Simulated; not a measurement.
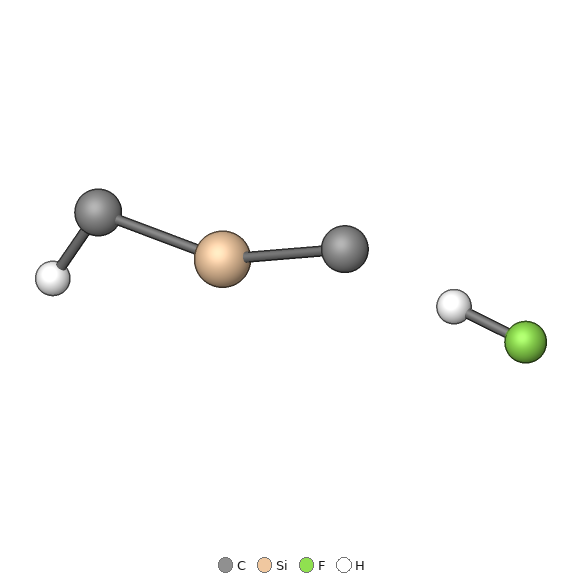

State: charge −1, singlet. The geometry was computed by an optimisation with PBE0-D4/def2-TZVPD. No frequency run is at hand to confirm it as a minimum. Method: RHF-CCSD(T), frozen core/def2-TZVPPD.

Q: What is the T1 diagnostic?

A: 0.040.

The CCSD(T)/def2-TZVPPD run behind this (6 atoms in its input) took 2.2 min of wall time on 2 threads of Arm Neoverse V2. The host was shared with other jobs. The program was a development build.
